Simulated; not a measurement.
## Electronic structure of LaSe in real space

```cif
data_structure
_symmetry_space_group_name_H-M 'P 1'
_symmetry_Int_Tables_number 1
_cell_length_a 5.9825
_cell_length_b 5.9825
_cell_length_c 5.9825
_cell_angle_alpha 90.000
_cell_angle_beta 90.000
_cell_angle_gamma 90.000
_cell_volume 214.11
loop_
_atom_site_label
_atom_site_type_symbol
_atom_site_fract_x
_atom_site_fract_y
_atom_site_fract_z
_atom_site_occupancy
La1 La 0.50000 0.00000 0.00000 1
La2 La 0.00000 0.50000 0.00000 1
La3 La 0.00000 0.00000 0.50000 1
La4 La 0.50000 0.50000 0.50000 1
Se1 Se 0.00000 0.00000 0.00000 1
Se2 Se 0.50000 0.50000 0.00000 1
Se3 Se 0.50000 0.00000 0.50000 1
Se4 Se 0.00000 0.50000 0.50000 1
```

Space group Fm-3m; a generated structure, not necessarily the stable one; built by placing these elements on a known structure type; computed pressure about 5 GPa in this cell; computed without spin polarisation.

The calculation used DFT PBE, scalar-relativistic, plane waves, PAW.

In a PAW calculation such maps are meaningful between the atoms, not at the nuclei.

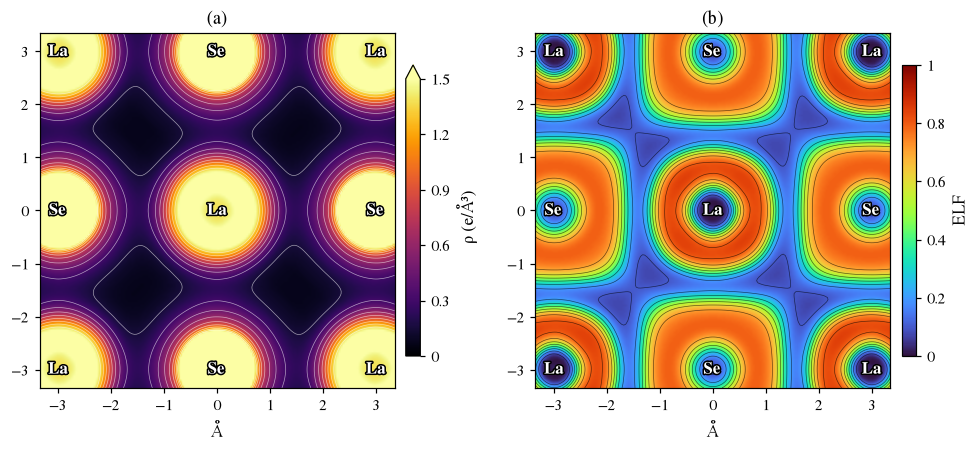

Figure 1. (a) valence charge density (pseudo); (b) electron localisation function on the (010) plane of the conventional cell.

Question: Interpret the plot.

Answer:
- The section cuts through La and Se sites.
- La–Se (2.99 Å): ρ is about 0.24 e/Å³ halfway; the ELF is about 0.20 at the midpoint (no localised pair shows between them).
- Between the atoms the lowest density in this plane is 0.07 e/Å³.
- The features right at La lie inside the PAW spheres, where the map follows smoothed inner orbitals and isn't to be read closely.

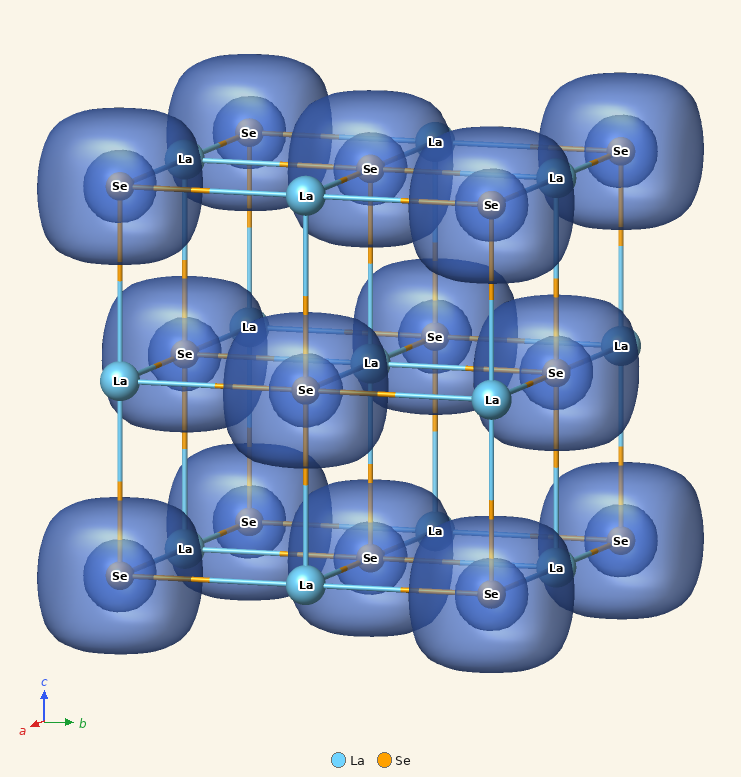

Figure 2. Isosurface of the electron localisation function at 0.65 (blue), seen slightly off an axis. Core shells and regions of very low density are left out. Sticks mark near contacts.

Question: Where are the electrons localised?

Answer: At this value the surface marks out four regions wrapped around Se (the valence shell of each), counted in one cell of 8 atoms. Regions shared between cells count once.

Question: Metal or insulator at this level of theory?

Answer: It is metallic or semimetallic at this level of theory: no gap opens.

The PBE single point behind this (2 atoms in its input) took 1.9 s (wall time) on 2 threads of Intel Xeon 6975P-C (Granite Rapids), with a peak memory of 0.46 GiB. Command: `dft run input.yaml --threads 2 --pin off --max-ram 5120MiB --backend cpu --events-out ev --progress --plain --runs-dir out`. The host was shared, and the program was a development build.
